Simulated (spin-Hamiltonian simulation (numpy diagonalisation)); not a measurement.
# Two EPR spectra of a boron centre

Both are simulated powder spectra of a spin-1/2 centre with a boron nucleus at 9.3 GHz, from spin Hamiltonians that differ in one respect. Spectrum 1 has spin S = 1/2; g = 2.0117, 2.0158 and 2.0150 along x, y and z; A⊥(¹¹B) = −41.1 MHz and A∥(¹¹B) = 31.9 MHz.

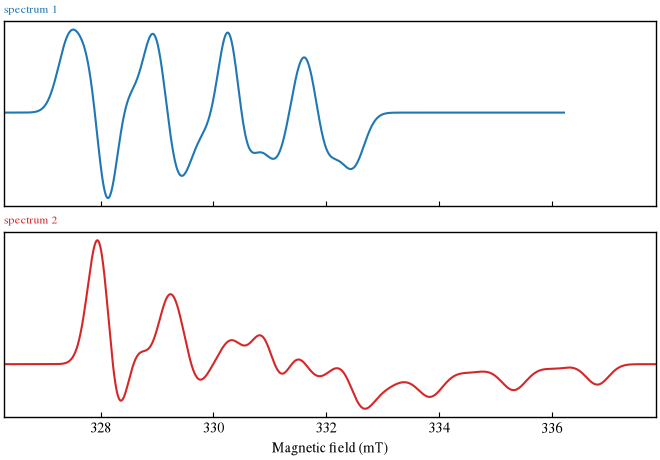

**What was changed for spectrum 2?**

g along y went from 2.0158 to 1.9858. For crystallites with that axis along the field, this moves the resonance from 329.6 to 334.6 mT (hyperfine splitting left out). Signals of the other axes stay where they were.
